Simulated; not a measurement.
# Scatterers in a linear Co chain, part 5 of 8

Wanted: T(E), conductance and thermopower of the chain with each of a few defects.

DFT PBEsol, plane waves, PAW; relaxation of a chain's period (the session's first sound run).

So far, conductance of the junction (G₀): step 5 (transmission, 15 atoms, defect F placed at the side, top …) 0.664. Also conductance of the lead as this run defines it (G₀): step 3 (the wire at its relaxed period) 3.50.

### 7. Relaxation of the scattering region, 15 atoms (run 2)

This step: DFT PBEsol, plane waves, PAW; relaxation of a junction in a chain, ends held.

System of this step: linear Co chain, S placed at the side, bridge site. The cell holds 15 atoms: 14 Co and 1 S. Its edges and angles: a = 7.500 Å, b = 7.500 Å, c = 29.724 Å, α = 90.0°, β = 90.0°, γ = 90.0°. Regions: held atoms, 7 atoms (7 Co); free atoms, 8 atoms (7 Co and 1 S). Vacuum lies along a and b. The structure's axis is c.

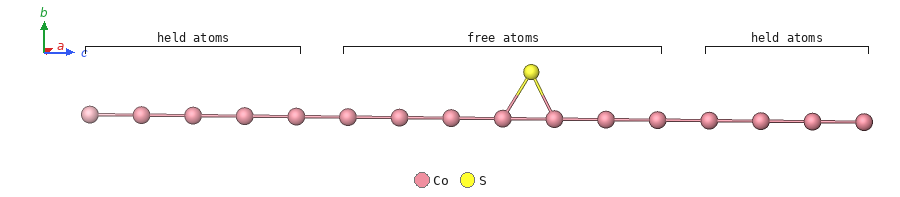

The cell of this step (cobalt pink, sulfur yellow). Some periodic images of atoms are drawn too.

8 atoms at the defect are free to relax, while 7 stay where the perfect chain has them, so that the ends still repeat as a lead.

input.yaml

```yaml
crystal:
  lattice:
    - [7.5, 0.0, 0.0]
    - [0.0, 7.5, 0.0]
    - [0.0, 0.0, 29.7240627711]
  atoms:
    - { symbol: Co, position: [0.5, 0.5, 0.0], spin: 2.02 }
    - { symbol: Co, position: [0.5, 0.5, 0.071428571], spin: 2.02 }
    - { symbol: Co, position: [0.5, 0.5, 0.142857143], spin: 2.02 }
    - { symbol: Co, position: [0.5, 0.5, 0.214285714], spin: 2.02 }
    - { symbol: Co, position: [0.5, 0.5, 0.285714286], spin: 2.02 }
    - { symbol: Co, position: [0.5, 0.5, 0.357142857], spin: 2.02 }
    - { symbol: Co, position: [0.5, 0.5, 0.428571429], spin: 2.02 }
    - { symbol: Co, position: [0.5, 0.5, 0.5], spin: 2.02 }
    - { symbol: Co, position: [0.5, 0.5, 0.571428571], spin: 2.02 }
    - { symbol: Co, position: [0.5, 0.5, 0.642857143], spin: 2.02 }
    - { symbol: Co, position: [0.5, 0.5, 0.714285714], spin: 2.02 }
    - { symbol: Co, position: [0.5, 0.5, 0.785714286], spin: 2.02 }
    - { symbol: Co, position: [0.5, 0.5, 0.857142857], spin: 2.02 }
    - { symbol: Co, position: [0.5, 0.5, 0.928571429], spin: 2.02 }
    - { symbol: S, position: [0.5, 0.754649956, 0.539422605] }
magnetization:
  spin_polarized: true
kpoints:
  mp_grid: { grid: [1, 1, 3] }
scf:
  occupations: { method: fermi_dirac, width: 0.05 }
hamiltonian:
  xc: pbesol
relax:
  constraints: [{ sites: [0, 1, 2, 3, 11, 12, 13] }]
  f_tol: 0.03
  max_steps: 40
```

Started as:

```console
$ dft run input.yaml --threads 4 --pin off --max-ram 8192MiB --backend cpu --events-out ev --progress --plain --runs-dir out
```

Numbers of over 12 decimals in the logs are rounded to 6 here.

Log:

```text
[...]
Crystal: 15 atoms, lattice volume = 1671.979 Å³
Basis set: ecut = 420 eV, 32699 PW (Γ), exchange–correlation on 108×108×400 points (8 copies of the dense FFT grid, shifted against one another)
Bands: 164, of which v1, the nominal top of the filled ones, is band 122 counted from 1 (121 counted from 0)
Symmetry: 2 space group operations
[...]
k-points: 2 of 3 (time reversal used)
[...]
Starting moments: Σ|m| = 28.28 μB on 14 of 15 sites
[...]
SCF iter   1: F=—  HF=-72121.217387 eV  |F-HF|=—  |Δ(HF+E_count)|=         —  Δρ=2.88e-2 (↑2.88e-2 ↓1.22e-2)  dr2=1.71e1  dr2_m=4.58e0  M=31.839 μB ∫|m|=31.963 μB  β_m=0.30  ethr=3.10e-3  ⟨swp⟩=7.2  Hψ=2861  notcnv=0  defer=28
[...]
SCF iter  21: F=-72138.448538 eV  HF=-72138.448554 eV  |F-HF|=1.61e-5  |Δ(HF+E_count)|=   9.94e-7  Δρ=2.94e-5 (↑7.62e-6 ↓2.94e-5)  dr2=1.79e-5  dr2_m=2.50e-6  M=30.154 μB ∫|m|=30.664 μB  ethr=5.53e-9  ⟨swp⟩=2.0  Hψ=1877  notcnv=0
SCF 1 converged in 21 iterations: F = -72138.448538 eV  dr2 = 1.79e-5
[...]
relax step   1: F+E_penalty+E_count = -72138.44853808 eV  Δ(F+E_penalty+E_count) = +0.000e0 eV  max|allowed force component| = 2.382e0 eV/Å  Δτ_max = 0.0000 Å  (21 SCF iters, dr2 threshold 2.25e-5 eV, accepted)
[...]
SCF iter   7: F=-72138.664324 eV  HF=-72138.664355 eV  |F-HF|=3.05e-5  |Δ(HF+E_count)|=   1.47e-6  Δρ=3.67e-5 (↑1.13e-5 ↓3.67e-5)  dr2=3.44e-5  dr2_m=4.82e-6  M=30.055 μB ∫|m|=30.550 μB  ethr=1.03e-8  ⟨swp⟩=2.0  Hψ=1798  notcnv=0
SCF 2 converged in 7 iterations: F = -72138.664324 eV  dr2 = 3.44e-5
relax step   2: F+E_penalty+E_count = -72138.66432397 eV  Δ(F+E_penalty+E_count) = -2.158e-1 eV  max|allowed force component| = 1.326e0 eV/Å  Δτ_max = 0.0884 Å  (7 SCF iters, dr2 threshold 1.00e-4 eV, accepted)
SCF iter   1: F=—  HF=-72138.663264 eV  |F-HF|=—  |Δ(HF+E_count)|=         —  Δρ=7.10e-3 (↑4.58e-3 ↓7.10e-3)  dr2=3.47e-1  dr2_m=3.48e-1  M=29.969 μB ∫|m|=30.437 μB  β_m=0.30  ethr=1.84e-3  ⟨swp⟩=4.5  Hψ=1719  notcnv=0  defer=52
[...]
SCF iter   9: F=-72138.874145 eV  HF=-72138.874149 eV  |F-HF|=3.49e-6  |Δ(HF+E_count)|=   6.87e-7  Δρ=1.74e-5 (↑5.60e-6 ↓1.74e-5)  dr2=5.79e-6  dr2_m=1.08e-6  M=29.974 μB ∫|m|=30.460 μB  ethr=1.33e-8  ⟨swp⟩=2.0  Hψ=1597  notcnv=0
SCF 3 converged in 9 iterations: F = -72138.874145 eV  dr2 = 5.79e-6
relax step   3: F+E_penalty+E_count = -72138.87414537 eV  Δ(F+E_penalty+E_count) = -2.098e-1 eV  max|allowed force component| = 7.224e-1 eV/Å  Δτ_max = 0.1933 Å  (9 SCF iters, dr2 threshold 1.00e-4 eV, accepted)
[... from here on, the SCF cycles and remarks between the steps are left out ...]
relax step   4: F+E_penalty+E_count = -72139.08377730 eV  Δ(F+E_penalty+E_count) = -2.096e-1 eV  max|allowed force component| = 6.173e-1 eV/Å  Δτ_max = 0.1967 Å  (9 SCF iters, dr2 threshold 1.00e-4 eV, accepted)
relax step   5: F+E_penalty+E_count = -72139.39003473 eV  Δ(F+E_penalty+E_count) = -3.063e-1 eV  max|allowed force component| = 9.375e-1 eV/Å  Δτ_max = 0.2000 Å  (10 SCF iters, dr2 threshold 1.00e-4 eV, accepted)
relax step   6: F+E_penalty+E_count = -72139.68049266 eV  Δ(F+E_penalty+E_count) = -2.905e-1 eV  max|allowed force component| = 6.043e-1 eV/Å  Δτ_max = 0.1978 Å  (12 SCF iters, dr2 threshold 1.00e-4 eV, accepted)
relax step   7: F+E_penalty+E_count = -72139.92363254 eV  Δ(F+E_penalty+E_count) = -2.431e-1 eV  max|allowed force component| = 3.084e-1 eV/Å  Δτ_max = 0.2000 Å  (11 SCF iters, dr2 threshold 1.00e-4 eV, accepted)
relax step   8: F+E_penalty+E_count = -72140.08359273 eV  Δ(F+E_penalty+E_count) = -1.600e-1 eV  max|allowed force component| = 2.866e-1 eV/Å  Δτ_max = 0.2000 Å  (20 SCF iters, dr2 threshold 2.48e-5 eV, accepted)
relax step   9: F+E_penalty+E_count = -72140.12921613 eV  Δ(F+E_penalty+E_count) = -4.562e-2 eV  max|allowed force component| = 6.682e-1 eV/Å  Δτ_max = 0.1904 Å  (11 SCF iters, dr2 threshold 2.14e-5 eV, accepted)
relax step  10: F+E_penalty+E_count = -72140.26432205 eV  Δ(F+E_penalty+E_count) = -1.351e-1 eV  max|allowed force component| = 4.770e-1 eV/Å  Δτ_max = 0.2000 Å  (11 SCF iters, dr2 threshold 1.00e-4 eV, accepted)
relax step  11: F+E_penalty+E_count = -72140.33691660 eV  Δ(F+E_penalty+E_count) = -7.259e-2 eV  max|allowed force component| = 3.094e-1 eV/Å  Δτ_max = 0.2000 Å  (11 SCF iters, dr2 threshold 1.00e-4 eV, accepted)
relax step  12: F+E_penalty+E_count = -72140.37582703 eV  Δ(F+E_penalty+E_count) = -3.891e-2 eV  max|allowed force component| = 1.997e-1 eV/Å  Δτ_max = 0.2000 Å  (12 SCF iters, dr2 threshold 4.03e-5 eV, accepted)
relax step  13: F+E_penalty+E_count = -72140.40793954 eV  Δ(F+E_penalty+E_count) = -3.211e-2 eV  max|allowed force component| = 1.474e-1 eV/Å  Δτ_max = 0.1914 Å  (10 SCF iters, dr2 threshold 1.66e-5 eV, accepted)
relax step  14: F+E_penalty+E_count = -72140.42159179 eV  Δ(F+E_penalty+E_count) = -1.365e-2 eV  max|allowed force component| = 1.516e-1 eV/Å  Δτ_max = 0.1919 Å  (13 SCF iters, dr2 threshold 9.05e-6 eV, accepted)
relax step  15: F+E_penalty+E_count = -72140.43691395 eV  Δ(F+E_penalty+E_count) = -1.532e-2 eV  max|allowed force component| = 7.998e-2 eV/Å  Δτ_max = 0.1771 Å  (13 SCF iters, dr2 threshold 1.25e-5 eV, accepted)
relax step  16: F+E_penalty+E_count = -72140.43895074 eV  Δ(F+E_penalty+E_count) = -2.037e-3 eV  max|allowed force component| = 1.237e-1 eV/Å  Δτ_max = 0.1300 Å  (13 SCF iters, dr2 threshold 1.78e-6 eV, accepted)
relax step  17: F+E_penalty+E_count = -72140.44170690 eV  Δ(F+E_penalty+E_count) = -2.756e-3 eV  max|allowed force component| = 7.129e-2 eV/Å  Δτ_max = 0.0497 Å  (11 SCF iters, dr2 threshold 4.26e-6 eV, accepted)
relax step  18: F+E_penalty+E_count = -72140.44232066 eV  Δ(F+E_penalty+E_count) = -6.138e-4 eV  max|allowed force component| = 5.117e-2 eV/Å  Δτ_max = 0.0248 Å  (10 SCF iters, dr2 threshold 1.69e-6 eV, accepted)
SCF iter   1: F=—  HF=-72140.443496 eV  |F-HF|=—  |Δ(HF+E_count)|=         —  Δρ=7.25e-4 (↑5.89e-4 ↓7.25e-4)  dr2=9.75e-3  dr2_m=4.88e-3  M=30.013 μB ∫|m|=31.352 μB  β_m=0.30  ethr=3.29e-5  ⟨swp⟩=3.5  Hψ=1367  notcnv=0  defer=70
[...]
SCF iter   9: F=-72140.442589 eV  HF=-72140.442589 eV  |F-HF|=6.24e-8  |Δ(HF+E_count)|=   1.84e-8  Δρ=1.99e-6 (↑6.93e-7 ↓1.99e-6)  dr2=7.35e-8  dr2_m=1.18e-8  M=30.013 μB ∫|m|=31.352 μB  ethr=2.99e-11  ⟨swp⟩=2.0  Hψ=1975  notcnv=0
SCF 19 converged in 9 iterations: F = -72140.442589 eV  dr2 = 7.35e-8
relax step  19: F+E_penalty+E_count = -72140.44258938 eV  Δ(F+E_penalty+E_count) = -2.687e-4 eV  max|allowed force component| = 9.896e-3 eV/Å  Δτ_max = 0.0183 Å  (9 SCF iters, accepted)
SCF converged after 9 iterations
Magnetization: 30.0128 μB (137.0064 up, 106.9936 down)
Absolute magnetization: 31.3576 μB (∫|ρ↑−ρ↓|, with the PAW one-centre terms)
[...]
Per-site moments (μB) at R_I (Å): [(2.013932, 0.875798), (2.005453, 0.875798), (2.013398, 0.875798), (2.007102, 0.875798), (1.949373, 0.870167), (1.918791, 0.870167), (1.945152, 0.871274), (1.956196, 0.871274), (1.938300, 0.867819), (1.952577, 0.863717), (1.918217, 0.863717), (2.018738, 0.875798), (1.996129, 0.875798), (2.013158, 0.875798), (0.143948, 0.867819)]
Free energy (F): -72140.442589 eV
[...]
Internal energy: -72140.309983 eV  (E = F + TS)
E sigma→0 (E₀):  -72140.376286 eV
Entropy (-TS):   -0.132606 eV (-8.840 meV/atom)
Fermi energy:    -2.181169 eV
[...]
--- Forces (eV/Å), atoms counted from 1 ---
  atom   1  Co     0.00000000     0.01440596     0.00659272
  atom   2  Co     0.00000000    -0.01116572    -0.12227496
  atom   3  Co     0.00000000     0.02553845     0.29883074
  atom   4  Co     0.00000000    -0.06981951     0.89167085
  atom   5  Co     0.00000000     0.00247842    -0.00265286
  atom   6  Co     0.00000000    -0.00140615     0.00186492
  atom   7  Co     0.00000000     0.00284318    -0.00247309
  atom   8  Co     0.00000000     0.00069559     0.00272853
  atom   9  Co     0.00000000     0.00693298     0.00989584
  atom  10  Co     0.00000000    -0.00514258    -0.00931375
  atom  11  Co     0.00000000    -0.00032253     0.00288795
  atom  12  Co     0.00000000     0.10046323    -0.89644251
  atom  13  Co     0.00000000    -0.05662743    -0.29788209
  atom  14  Co     0.00000000    -0.00939056     0.12263064
  atom  15  S      0.00000000     0.00051065    -0.00606443
  max |Σ_I F_I| component: 6.02e-6 eV/Å
--- Relaxed structure (19 steps of the walk, 19 accepted, 0 SCFs on fresh bases) ---
  F+E_penalty+E_count = -72140.44258938 eV   max|allowed force component| = 9.896e-3 eV/Å
  atoms:
    - { symbol: Co, position: [0.5, 0.5, 0.0] }
    - { symbol: Co, position: [0.5, 0.5, 0.071429] }
    - { symbol: Co, position: [0.5, 0.5, 0.142857143] }
    - { symbol: Co, position: [0.5, 0.5, 0.214286] }
    - { symbol: Co, position: [0.5, 0.598900, 0.286198] }
    - { symbol: Co, position: [0.5, 0.438428, 0.344483] }
    - { symbol: Co, position: [0.5, 0.607664, 0.402206] }
    - { symbol: Co, position: [0.5, 0.455254, 0.461961] }
    - { symbol: Co, position: [0.5, 0.441686, 0.600027] }
    - { symbol: Co, position: [0.5, 0.588803, 0.661396] }
    - { symbol: Co, position: [0.5, 0.403080, 0.713991] }
    - { symbol: Co, position: [0.5, 0.5, 0.785714] }
    - { symbol: Co, position: [0.5, 0.5, 0.857142857] }
    - { symbol: Co, position: [0.5, 0.5, 0.928571429] }
    - { symbol: S, position: [0.5, 0.518108, 0.531926] }
```

Elapsed: 19 min, on 4 threads of Arm Neoverse V1, shared host; peak memory 4.3 GiB.

Relaxation path:

```csv
step,energy less that of the first step (eV),largest force component (eV/Å)
1,0.0000,2.3816
2,-0.2158,1.3259
3,-0.4256,0.7224
4,-0.6352,0.6173
5,-0.9415,0.9375
6,-1.2320,0.6043
7,-1.4751,0.3084
8,-1.6351,0.2866
9,-1.6807,0.6682
10,-1.8158,0.4770
11,-1.8884,0.3094
12,-1.9273,0.1997
13,-1.9594,0.1474
14,-1.9731,0.1516
15,-1.9884,0.0800
16,-1.9904,0.1237
17,-1.9932,0.0713
18,-1.9938,0.0512
19,-1.9941,0.0099
```

Forces are held to the 2 operations that the run works with; a distortion that breaks them can't arise in this run.

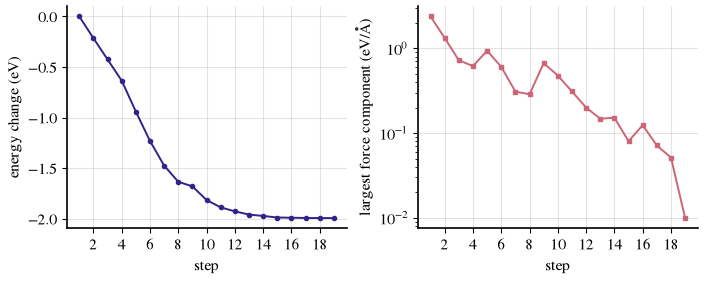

Energy and largest force along the relaxation.

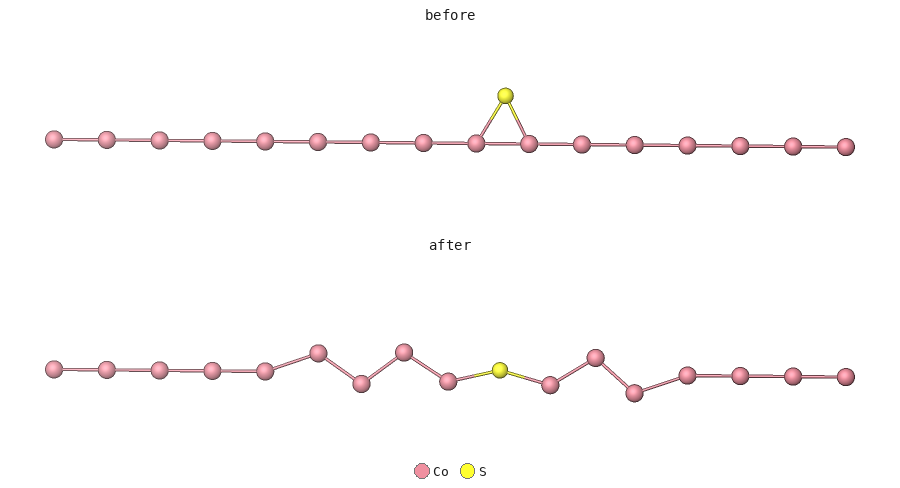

The structure before and after the relaxation, drawn at the same scale.

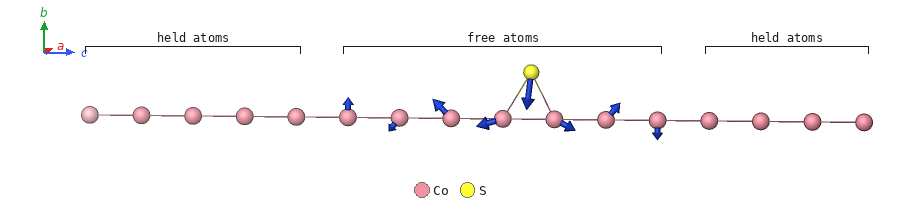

Displacements in the relaxation, scaled; the longest in the cell stands for 1.79 Å. Some periodic images of atoms are drawn too.

The atoms that moved most (Å):

```csv
atom,dx,dy,dz,length
S15,0.000,-1.774,-0.223,1.788
Co8,0.000,-0.336,-1.131,1.179
Co7,0.000,0.807,-0.784,1.125
Co9,0.000,-0.437,0.850,0.956
Co10,0.000,0.666,0.551,0.864
Co5,0.000,0.742,0.014,0.742
Co11,0.000,-0.727,-0.009,0.727
Co6,0.000,-0.462,-0.376,0.596
```

Final coordinates:

```cif
data_structure
_symmetry_space_group_name_H-M 'P 1'
_symmetry_Int_Tables_number 1
_cell_length_a 7.5000
_cell_length_b 7.5000
_cell_length_c 29.7241
_cell_angle_alpha 90.000
_cell_angle_beta 90.000
_cell_angle_gamma 90.000
_cell_volume 1671.98
loop_
_atom_site_label
_atom_site_type_symbol
_atom_site_fract_x
_atom_site_fract_y
_atom_site_fract_z
_atom_site_occupancy
Co1 Co 0.50000 0.50000 0.00000 1
Co2 Co 0.50000 0.50000 0.07143 1
Co3 Co 0.50000 0.50000 0.14286 1
Co4 Co 0.50000 0.50000 0.21429 1
Co5 Co 0.50000 0.59890 0.28620 1
Co6 Co 0.50000 0.43843 0.34448 1
Co7 Co 0.50000 0.60766 0.40221 1
Co8 Co 0.50000 0.45525 0.46196 1
Co9 Co 0.50000 0.44169 0.60003 1
Co10 Co 0.50000 0.58880 0.66140 1
Co11 Co 0.50000 0.40308 0.71399 1
Co12 Co 0.50000 0.50000 0.78571 1
Co13 Co 0.50000 0.50000 0.85714 1
Co14 Co 0.50000 0.50000 0.92857 1
S15 S 0.50000 0.51811 0.53193 1
```

This step gave:

- energy at zero smearing: -72140.3763 eV
- total moment: 30.01 μB
- absolute moment: 31.36 μB

Site moment by atom:

```csv
atom,site moment (μB)
Co1,2.01
Co2,2.01
Co3,2.01
Co4,2.01
Co5,1.95
Co6,1.92
Co7,1.95
Co8,1.96
Co9,1.94
Co10,1.95
Co11,1.92
Co12,2.02
Co13,2.00
Co14,2.01
S15,0.14
```

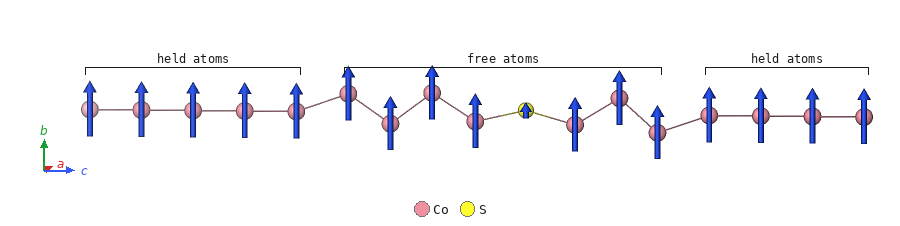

Site moment as arrows, the longest 2.02 μB. Up and down stand for the sign. Arrows give size and sign along the axis of quantisation, drawn up and down the page. Each arrow also spans its atom, so small moments look longer than they are. Some periodic images of atoms are drawn too.

The largest force component on a free atom ends at 0.010 eV/Å, under the limit of 0.03. S ends nearest to Co at 2.10 Å and Co at 2.13 Å; its sphere holds +0.14 μB. 7 atoms of the wire itself, hydrogen apart, moved by over 0.45 Å, up to 1.18 Å.

(Part 5 of 8 ends here.)

[Logs are printed without paths, hosts, clocks, repeated set-up lines and the standing remarks that a program may print on its own settings, such as how far it seeks lower states.]

[Hosts, paths, dates, database ids (printed as entryN), source tags and the programs' standing remarks are cut or masked in the printed files.]
